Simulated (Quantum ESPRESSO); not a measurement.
# Sr2SeO (invented, started as alpha-NaFeO2): band edges, effective masses and transport, part 4 of 6

Aim: where do the bands of Sr2SeO (invented, started as alpha-NaFeO2) have their extrema, how heavy are electrons and holes, and what Seebeck coefficient follows?

Quantum ESPRESSO 7.5; DFT PBEsol, scalar-relativistic, plane waves, GBRV ultrasoft pseudopotentials.

So far, gap on the ground-state mesh (eV): step 2 (a first look on a coarse mesh) 1.99; step 3 (relaxation) 1.81. The relaxed cell has a = 3.965, c = 19.930 Å (conventional setting).

## (5) Bands over the whole zone

A mesh of 12×12×12 points at fixed density shows where the extrema lie and feeds the interpolation.

Contents of nscf.in:

```
 &control
  verbosity = 'high'
    calculation='nscf',
    prefix='x',
    outdir='./tmp',
    pseudo_dir='./pseudo',
 /
 &system
  nbnd = 26
    ibrav=0,
    nat=4,
    ntyp=3,
    ecutwfc=45.0,
    ecutrho=270.0,
    occupations='fixed',
 /
 &electrons
  diago_full_acc = .true.
  diago_thr_init = 1.0d-9
    conv_thr=1.0d-12,
    mixing_beta=0.7,
    electron_maxstep=100,
 /
ATOMIC_SPECIES
 O      15.9990  O.upf
 Se     78.9710  Se.upf
 Sr     87.6200  Sr.upf
CELL_PARAMETERS angstrom
     1.982431184    1.144557177    6.643391645
    -1.982431184    1.144557177    6.643391645
     0.000000000   -2.289114355    6.643391645
ATOMIC_POSITIONS crystal
 O      0.000000000   0.000000000   0.000000000
 Se     0.500000000   0.500000000   0.500000000
 Sr     0.263458745   0.263458745   0.263458745
 Sr     0.736541255   0.736541255   0.736541255
K_POINTS automatic
 12 12 12 0 0 0
```

Run with:

```
OMP_NUM_THREADS=1 mpirun -n 4 pw.x -nk 4 -in nscf.in > nscf.out
```

The program printed:

```text
[banner, memory and clock lines left out]
Program PWSCF v.7.5

     Atomic positions and unit cell read from directory:
     ./tmp/x.save/

     Message from routine setup:
     using ibrav=0 with symmetry is DISCOURAGED, use correct ibrav instead

     G-vector sticks info

     bravais-lattice index     =            0
     lattice parameter (alat)  =      13.2786  a.u.
     unit-cell volume          =     610.3421 (a.u.)^3
     number of atoms/cell      =            4
     number of atomic types    =            3
     number of electrons       =        32.00
     number of Kohn-Sham states=           26
     kinetic-energy cutoff     =      45.0000  Ry
     charge density cutoff     =     270.0000  Ry
     Exchange-correlation= SLA  PW   PSX  PSC
                           (   1   4  10   8   0   0   0)

     celldm(1)=  13.278563  celldm(2)=   0.000000  celldm(3)=   0.000000
     celldm(4)=   0.000000  celldm(5)=   0.000000  celldm(6)=   0.000000

     crystal axes: (cart. coord. in units of alat)
               a(1) = (   0.282128   0.162887   0.945448 )
               a(2) = (  -0.282128   0.162887   0.945448 )
               a(3) = (   0.000000  -0.325773   0.945448 )

     reciprocal axes: (cart. coord. in units 2 pi/alat)
               b(1) = (  1.772246  1.023207  0.352567 )
               b(2) = ( -1.772246  1.023207  0.352567 )
               b(3) = (  0.000000 -2.046414  0.352567 )

     PseudoPot. # 1 for O  read from file:
     ./pseudo/O.upf
     Pseudo is Ultrasoft + core correction, Zval =  6.0
     Using radial grid of  737 points,  5 beta functions with:
                l(1) =   0
                l(2) =   0
                l(3) =   1
                l(4) =   1
                l(5) =   2
     Q(r) pseudized with  8 coefficients,  rinner =    0.900   0.900   0.900
                                                       0.900   0.900

     PseudoPot. # 2 for Se read from file:
     ./pseudo/Se.upf
     Pseudo is Ultrasoft + core correction, Zval =  6.0
     Using radial grid of  877 points,  6 beta functions with:
                l(1) =   0
                l(2) =   0
                l(3) =   1
                l(4) =   1
                l(5) =   2
                l(6) =   2
     Q(r) pseudized with  8 coefficients,  rinner =    1.300   1.300   1.300
                                                       1.300   1.300

     PseudoPot. # 3 for Sr read from file:
     ./pseudo/Sr.upf
     Pseudo is Ultrasoft + core correction, Zval = 10.0
     Using radial grid of  883 points,  6 beta functions with:
                l(1) =   0
                l(2) =   0
                l(3) =   1
                l(4) =   1
                l(5) =   2
                l(6) =   2
     Q(r) pseudized with  6 coefficients,  rinner =    1.400   1.400   1.400
                                                       1.400   1.400

     atomic species   valence    mass     pseudopotential
     O                 6.00    15.99900     O ( 1.00)
     Se                6.00    78.97100     Se( 1.00)
     Sr               10.00    87.62000     Sr( 1.00)

     12 Sym. Ops., with inversion, found

   Cartesian axes

     site n.     atom                  positions (alat units)
         1        O      tau(   1) = (   0.0000000   0.0000000   0.0000000  )
         2        Se     tau(   2) = (   0.0000000  -0.0000000   1.4181720  )
         3        Sr     tau(   3) = (   0.0000000  -0.0000000   0.7472596  )
         4        Sr     tau(   4) = (   0.0000000  -0.0000000   2.0890843  )

   Crystallographic axes

     site n.     atom                  positions (cryst. coord.)
         1        O      tau(   1) = (  0.0000000  0.0000000  0.0000000  )
         2        Se     tau(   2) = (  0.5000000  0.5000000  0.5000000  )
         3        Sr     tau(   3) = (  0.2634587  0.2634587  0.2634587  )
         4        Sr     tau(   4) = (  0.7365413  0.7365413  0.7365413  )

     number of k points=   189
                       cart. coord. in units 2pi/alat
        k(    1) = (   0.0000000   0.0000000   0.0000000), wk =   0.0011574
        k(    2) = (   0.0000000  -0.1705345   0.0293805), wk =   0.0069444
        k(    3) = (   0.0000000  -0.3410690   0.0587611), wk =   0.0069444
        k(    4) = (   0.0000000  -0.5116035   0.0881416), wk =   0.0069444
        k(    5) = (   0.0000000  -0.6821380   0.1175222), wk =   0.0069444
        k(    6) = (   0.0000000  -0.8526725   0.1469027), wk =   0.0069444
        [...]

                       cryst. coord.
        k(    1) = (   0.0000000   0.0000000   0.0000000), wk =   0.0011574
        k(    2) = (   0.0000000   0.0000000   0.0833333), wk =   0.0069444
        k(    3) = (   0.0000000   0.0000000   0.1666667), wk =   0.0069444
        k(    4) = (   0.0000000   0.0000000   0.2500000), wk =   0.0069444
        k(    5) = (   0.0000000   0.0000000   0.3333333), wk =   0.0069444
        k(    6) = (   0.0000000   0.0000000   0.4166667), wk =   0.0069444
        [...]

     Dense  grid:    45689 G-vectors     FFT dimensions: (  72,  72,  72)

     Smooth grid:    24773 G-vectors     FFT dimensions: (  60,  60,  60)

     Dynamical RAM for                 wfc:       1.23 MB

     Dynamical RAM for     wfc (w. buffer):       1.23 MB

     Dynamical RAM for           str. fact:       2.09 MB

     Dynamical RAM for           local pot:       0.00 MB

     Dynamical RAM for          nlocal pot:       3.18 MB

     Dynamical RAM for                qrad:       3.96 MB

     Dynamical RAM for          rho,v,vnew:      10.63 MB

     Dynamical RAM for           G-vectors:       2.80 MB

     Dynamical RAM for          h,s,v(r/c):       0.12 MB

     Dynamical RAM for          <psi|beta>:       0.03 MB

     Dynamical RAM for                 psi:       2.47 MB

     Dynamical RAM for                hpsi:       2.47 MB

     Dynamical RAM for                spsi:       2.47 MB

     Dynamical RAM for      wfcinit/wfcrot:       2.48 MB

     Dynamical RAM for           addusdens:      33.29 MB

     Check: negative core charge=   -0.000001

     The potential is recalculated from file :
     ./tmp/x.save/charge-density

     negative rho (up, down):  1.318E-01 0.000E+00
     Starting wfcs are   34 randomized atomic wfcs

     Band Structure Calculation
     Davidson diagonalization with overlap

     Computing kpt #:     1  of    48 on this pool

     Computing kpt #:     2  of    48 on this pool

     Computing kpt #:     3  of    48 on this pool

     Computing kpt #:     4  of    48 on this pool

     Computing kpt #:     5  of    48 on this pool

     Computing kpt #:     6  of    48 on this pool

     Computing kpt #:     7  of    48 on this pool

     Computing kpt #:     8  of    48 on this pool

     Computing kpt #:     9  of    48 on this pool

     Computing kpt #:    10  of    48 on this pool

     Computing kpt #:    11  of    48 on this pool

     Computing kpt #:    12  of    48 on this pool

     Computing kpt #:    13  of    48 on this pool

     Computing kpt #:    14  of    48 on this pool

     Computing kpt #:    15  of    48 on this pool

     Computing kpt #:    16  of    48 on this pool

[...]
Computing kpt #:    41  of    48 on this pool

     Computing kpt #:    42  of    48 on this pool

     Computing kpt #:    43  of    48 on this pool

     Computing kpt #:    44  of    48 on this pool

     Computing kpt #:    45  of    48 on this pool

     Computing kpt #:    46  of    48 on this pool

     Computing kpt #:    47  of    48 on this pool

     Computing kpt #:    48  of    48 on this pool

     ethr =  1.00E-09,  avg # of iterations = 40.2

     End of band structure calculation

          k = 0.0000 0.0000 0.0000 (  3057 PWs)   bands (ev):

   -26.1909 -26.1146  -9.4008  -8.1253  -8.1253  -8.0685  -8.0470  -8.0470
    -7.5693  -3.5981   4.4007   5.5095   5.5095   6.7953   7.6591   7.6591
     9.9214  11.8139  11.8139  11.8175  12.6276  13.2504  13.2504  13.7750
    14.4667  14.4667

          k = 0.0000-0.1705 0.0294 (  3079 PWs)   bands (ev):

   -26.1876 -26.1137  -9.3877  -8.1766  -8.1438  -8.1352  -8.0559  -8.0498
    -7.4826  -3.5836   4.4923   5.5142   5.5260   6.7112   7.3191   7.5922
    10.1498  11.6244  11.9926  12.0798  12.6609  13.3192  13.4800  13.4965
    14.4312  14.7478

          k = 0.0000-0.3411 0.0588 (  3099 PWs)   bands (ev):

   -26.1782 -26.1115  -9.3610  -8.3303  -8.2449  -8.1608  -8.0585  -8.0544
    -7.3569  -3.5367   4.7160   5.5127   5.5683   6.4570   6.7471   7.4296
    10.5866  11.2775  12.4806  12.5383  12.5718  13.3326  13.4872  14.1073
    14.4364  14.8840

          k = 0.0000-0.5116 0.0881 (  3095 PWs)   bands (ev):

   -26.1647 -26.1091  -9.3525  -8.4367  -8.3447  -8.1935  -8.0724  -8.0723
    -7.2848  -3.4603   4.9322   5.4693   5.6191   6.0666   6.4282   7.2427
    10.8796  11.1262  12.2474  12.8618  13.1458  13.5914  13.6963  14.5041
    14.6645  15.3032

     [... levels at further points cut ...]
          k = 0.0000 0.0000-0.5288 (  3092 PWs)   bands (ev):

   -26.1852 -26.1205  -9.3100  -8.3331  -8.1231  -8.1231  -8.0494  -8.0494
    -7.4015  -3.5751   5.2380   5.3167   5.6029   5.6029   7.4311   7.4311
    10.8667  11.8605  12.4982  12.4982  12.8360  13.1143  13.1143  13.2114
    14.1708  14.1708

     highest occupied, lowest unoccupied level (ev):     7.6591    9.4312

     XML data file, pseudopotentials, collected wavefunctions
```

Elapsed: 2 min, on 4 MPI ranks of Arm Neoverse V2, shared host; peak memory 0.11 GiB.

This step gave:

* gap on the band mesh: 1.772 eV

## (6) Bands along a path

Eigenvalues along a path through the zone show the dispersion between the points of the mesh.

A path through the symmetry points, for the eye.

bands.in, as its differences from nscf.in of step 5:

```diff
@@ -2,3 +2,3 @@
   verbosity = 'high'
-    calculation='nscf',
+    calculation='bands',
     prefix='x',
@@ -36,3 +36,12 @@
  Sr     0.736541255   0.736541255   0.736541255
-K_POINTS automatic
- 12 12 12 0 0 0
+K_POINTS crystal
+ 59
+   0.000000000  0.000000000  0.000000000 1
+   0.062500000  0.062500000  0.062500000 1
+   0.125000000  0.125000000  0.125000000 1
+   0.187500000  0.187500000  0.187500000 1
+   0.250000000  0.250000000  0.250000000 1
+   0.312500000  0.312500000  0.312500000 1
+   0.375000000  0.375000000  0.375000000 1
+   0.437500000  0.437500000  0.437500000 1
+      [... 51 more points cut here ...]
```

Run with:

```
OMP_NUM_THREADS=1 mpirun -n 4 pw.x -nk 4 -in bands.in > bands.out
```

The program printed:

```text
[banner, memory and clock lines left out]
Program PWSCF v.7.5

     Atomic positions and unit cell read from directory:
     ./tmp/x.save/

     Message from routine setup:
     using ibrav=0 with symmetry is DISCOURAGED, use correct ibrav instead

     G-vector sticks info

     bravais-lattice index     =            0
     lattice parameter (alat)  =      13.2786  a.u.
     unit-cell volume          =     610.3421 (a.u.)^3
     number of atoms/cell      =            4
     number of atomic types    =            3
     number of electrons       =        32.00
     number of Kohn-Sham states=           26
     kinetic-energy cutoff     =      45.0000  Ry
     charge density cutoff     =     270.0000  Ry
     Exchange-correlation= SLA  PW   PSX  PSC
                           (   1   4  10   8   0   0   0)

     celldm(1)=  13.278563  celldm(2)=   0.000000  celldm(3)=   0.000000
     celldm(4)=   0.000000  celldm(5)=   0.000000  celldm(6)=   0.000000

     crystal axes: (cart. coord. in units of alat)
               a(1) = (   0.282128   0.162887   0.945448 )
               a(2) = (  -0.282128   0.162887   0.945448 )
               a(3) = (   0.000000  -0.325773   0.945448 )

     reciprocal axes: (cart. coord. in units 2 pi/alat)
               b(1) = (  1.772246  1.023207  0.352567 )
               b(2) = ( -1.772246  1.023207  0.352567 )
               b(3) = (  0.000000 -2.046414  0.352567 )

     PseudoPot. # 1 for O  read from file:
     ./pseudo/O.upf
     Pseudo is Ultrasoft + core correction, Zval =  6.0
     Using radial grid of  737 points,  5 beta functions with:
                l(1) =   0
                l(2) =   0
                l(3) =   1
                l(4) =   1
                l(5) =   2
     Q(r) pseudized with  8 coefficients,  rinner =    0.900   0.900   0.900
                                                       0.900   0.900

     PseudoPot. # 2 for Se read from file:
     ./pseudo/Se.upf
     Pseudo is Ultrasoft + core correction, Zval =  6.0
     Using radial grid of  877 points,  6 beta functions with:
                l(1) =   0
                l(2) =   0
                l(3) =   1
                l(4) =   1
                l(5) =   2
                l(6) =   2
     Q(r) pseudized with  8 coefficients,  rinner =    1.300   1.300   1.300
                                                       1.300   1.300

     PseudoPot. # 3 for Sr read from file:
     ./pseudo/Sr.upf
     Pseudo is Ultrasoft + core correction, Zval = 10.0
     Using radial grid of  883 points,  6 beta functions with:
                l(1) =   0
                l(2) =   0
                l(3) =   1
                l(4) =   1
                l(5) =   2
                l(6) =   2
     Q(r) pseudized with  6 coefficients,  rinner =    1.400   1.400   1.400
                                                       1.400   1.400

     atomic species   valence    mass     pseudopotential
     O                 6.00    15.99900     O ( 1.00)
     Se                6.00    78.97100     Se( 1.00)
     Sr               10.00    87.62000     Sr( 1.00)

     12 Sym. Ops., with inversion, found

   Cartesian axes

     site n.     atom                  positions (alat units)
         1        O      tau(   1) = (   0.0000000   0.0000000   0.0000000  )
         2        Se     tau(   2) = (   0.0000000  -0.0000000   1.4181720  )
         3        Sr     tau(   3) = (   0.0000000  -0.0000000   0.7472596  )
         4        Sr     tau(   4) = (   0.0000000  -0.0000000   2.0890843  )

   Crystallographic axes

     site n.     atom                  positions (cryst. coord.)
         1        O      tau(   1) = (  0.0000000  0.0000000  0.0000000  )
         2        Se     tau(   2) = (  0.5000000  0.5000000  0.5000000  )
         3        Sr     tau(   3) = (  0.2634587  0.2634587  0.2634587  )
         4        Sr     tau(   4) = (  0.7365413  0.7365413  0.7365413  )

     number of k points=    59
                       cart. coord. in units 2pi/alat
        k(    1) = (   0.0000000   0.0000000   0.0000000), wk =   0.0338983
        k(    2) = (   0.0000000   0.0000000   0.0661062), wk =   0.0338983
        k(    3) = (   0.0000000   0.0000000   0.1322125), wk =   0.0338983
        k(    4) = (  -0.0000000   0.0000000   0.1983187), wk =   0.0338983
        k(    5) = (   0.0000000   0.0000000   0.2644249), wk =   0.0338983
        k(    6) = (   0.0000000  -0.0000000   0.3305311), wk =   0.0338983
        [...]

                       cryst. coord.
        k(    1) = (   0.0000000   0.0000000   0.0000000), wk =   0.0338983
        k(    2) = (   0.0625000   0.0625000   0.0625000), wk =   0.0338983
        k(    3) = (   0.1250000   0.1250000   0.1250000), wk =   0.0338983
        k(    4) = (   0.1875000   0.1875000   0.1875000), wk =   0.0338983
        k(    5) = (   0.2500000   0.2500000   0.2500000), wk =   0.0338983
        k(    6) = (   0.3125000   0.3125000   0.3125000), wk =   0.0338983
        [...]

     Dense  grid:    45689 G-vectors     FFT dimensions: (  72,  72,  72)

     Smooth grid:    24773 G-vectors     FFT dimensions: (  60,  60,  60)

     Dynamical RAM for                 wfc:       1.23 MB

     Dynamical RAM for     wfc (w. buffer):       1.23 MB

     Dynamical RAM for           str. fact:       2.09 MB

     Dynamical RAM for           local pot:       0.00 MB

     Dynamical RAM for          nlocal pot:       3.18 MB

     Dynamical RAM for                qrad:       3.96 MB

     Dynamical RAM for          rho,v,vnew:      10.63 MB

     Dynamical RAM for           G-vectors:       2.80 MB

     Dynamical RAM for          h,s,v(r/c):       0.12 MB

     Dynamical RAM for          <psi|beta>:       0.03 MB

     Dynamical RAM for                 psi:       2.47 MB

     Dynamical RAM for                hpsi:       2.47 MB

     Dynamical RAM for                spsi:       2.47 MB

     Dynamical RAM for      wfcinit/wfcrot:       2.48 MB

     Dynamical RAM for           addusdens:      33.29 MB

     Check: negative core charge=   -0.000001

     The potential is recalculated from file :
     ./tmp/x.save/charge-density

     negative rho (up, down):  1.318E-01 0.000E+00
     Starting wfcs are   34 randomized atomic wfcs

     Band Structure Calculation
     Davidson diagonalization with overlap

     Computing kpt #:     1  of    15 on this pool

     Computing kpt #:     2  of    15 on this pool

     Computing kpt #:     3  of    15 on this pool

     Computing kpt #:     4  of    15 on this pool

     Computing kpt #:     5  of    15 on this pool

     Computing kpt #:     6  of    15 on this pool

     Computing kpt #:     7  of    15 on this pool

     Computing kpt #:     8  of    15 on this pool

     Computing kpt #:     9  of    15 on this pool

     Computing kpt #:    10  of    15 on this pool

     Computing kpt #:    11  of    15 on this pool

     Computing kpt #:    12  of    15 on this pool

     Computing kpt #:    13  of    15 on this pool

     Computing kpt #:    14  of    15 on this pool

     Computing kpt #:    15  of    15 on this pool

     ethr =  1.00E-09,  avg # of iterations = 37.6

     End of band structure calculation

          k = 0.0000 0.0000 0.0000 (  3057 PWs)   bands (ev):

   -26.1909 -26.1146  -9.4008  -8.1253  -8.1253  -8.0685  -8.0470  -8.0470
    -7.5693  -3.5981   4.4007   5.5095   5.5095   6.7953   7.6591   7.6591
     9.9214  11.8139  11.8139  11.8175  12.6276  13.2504  13.2504  13.7750
    14.4667  14.4667

          k = 0.0000 0.0000 0.0661 (  3060 PWs)   bands (ev):

   -26.1907 -26.1148  -9.3978  -8.1252  -8.1252  -8.0808  -8.0471  -8.0471
    -7.5602  -3.5972   4.4149   5.5128   5.5128   6.7486   7.6504   7.6504
     9.9735  11.7738  11.8292  11.8292  12.6765  13.2715  13.2715  13.7542
    14.4275  14.4275

          k = 0.0000 0.0000 0.1322 (  3039 PWs)   bands (ev):

   -26.1901 -26.1154  -9.3890  -8.1250  -8.1250  -8.1143  -8.0474  -8.0474
    -7.5362  -3.5947   4.4573   5.5223   5.5223   6.6191   7.6257   7.6257
    10.1175  11.6751  11.8748  11.8748  12.7890  13.3316  13.3316  13.6943
    14.3178  14.3178

          k =-0.0000 0.0000 0.1983 (  3042 PWs)   bands (ev):

   -26.1893 -26.1163  -9.3753  -8.1605  -8.1246  -8.1246  -8.0477  -8.0477
    -7.5046  -3.5910   4.5277   5.5367   5.5367   6.4302   7.5888   7.5888
    10.3224  11.5722  11.9493  11.9493  12.9107  13.4196  13.4196  13.6014
    14.1614  14.1614

     [... levels at further points cut ...]
          k = 0.0000 0.0000 0.0000 (  3057 PWs)   bands (ev):

   -26.1909 -26.1146  -9.4008  -8.1253  -8.1253  -8.0685  -8.0470  -8.0470
    -7.5693  -3.5981   4.4007   5.5095   5.5095   6.7953   7.6591   7.6591
     9.9214  11.8139  11.8139  11.8175  12.6276  13.2504  13.2504  13.7750
    14.4667  14.4667

     XML data file, pseudopotentials, collected wavefunctions
```

Run time: 36 s. Hardware: 4 MPI ranks; peak memory 0.11 GiB.

The electronic bands at the labelled points (eV, zero at the Fermi or highest occupied level of the dense run; v1 is the highest filled band, c1 the lowest empty one):

| point | v4 | v3 | v2 | v1 | c1 | c2 | c3 | c4 |
| --- | --- | --- | --- | --- | --- | --- | --- | --- |
| Γ | -2.15 | -0.86 | 0.00 | 0.00 | 2.26 | 4.16 | 4.16 | 4.16 |
| T | -2.06 | -2.06 | -0.23 | -0.23 | 3.21 | 4.20 | 4.84 | 4.84 |
| H2 | -1.89 | -1.69 | -1.66 | -1.62 | 3.42 | 4.34 | 4.67 | 5.85 |
| jump to H0 | -1.89 | -1.69 | -1.66 | -1.62 | 3.42 | 4.34 | 4.67 | 5.85 |
| L | -1.96 | -1.81 | -1.69 | -0.71 | 3.03 | 3.31 | 4.82 | 6.14 |
| Γ | -2.15 | -0.86 | 0.00 | 0.00 | 2.26 | 4.16 | 4.16 | 4.16 |
| S0 | -1.87 | -1.74 | -1.65 | -1.60 | 3.49 | 4.38 | 4.66 | 5.74 |
| jump to S2 | -1.87 | -1.74 | -1.65 | -1.60 | 3.49 | 4.38 | 4.66 | 5.74 |
| F | -1.98 | -1.87 | -1.18 | -0.60 | 1.77 | 5.07 | 5.16 | 5.77 |
| Γ | -2.15 | -0.86 | 0.00 | 0.00 | 2.26 | 4.16 | 4.16 | 4.16 |

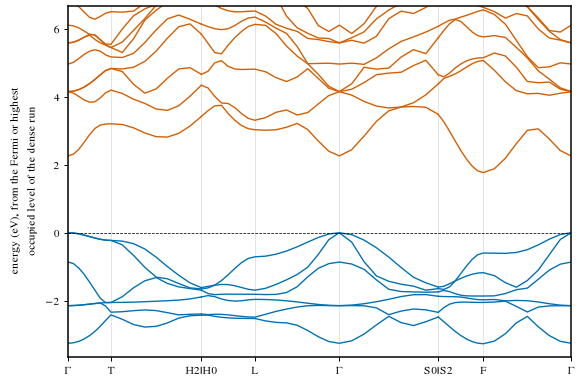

Electronic bands along the path; lines of filled and empty bands in two colours.

On this path the gap is indirect, 1.77 eV, with the valence top at Γ and the conduction bottom at F. The least direct gap is 2.26 eV.

(Part 4 of 6 ends here.)

[Launcher and loader lines and one remark on files are left out of these logs.]

[Logs are printed without paths, hosts, clocks, repeated set-up lines and the standing remarks that a program may print on its own settings, such as how far it seeks lower states.]

[Hosts, paths, dates, database ids (printed as entryN), source tags and the programs' standing remarks are cut or masked in the printed files.]
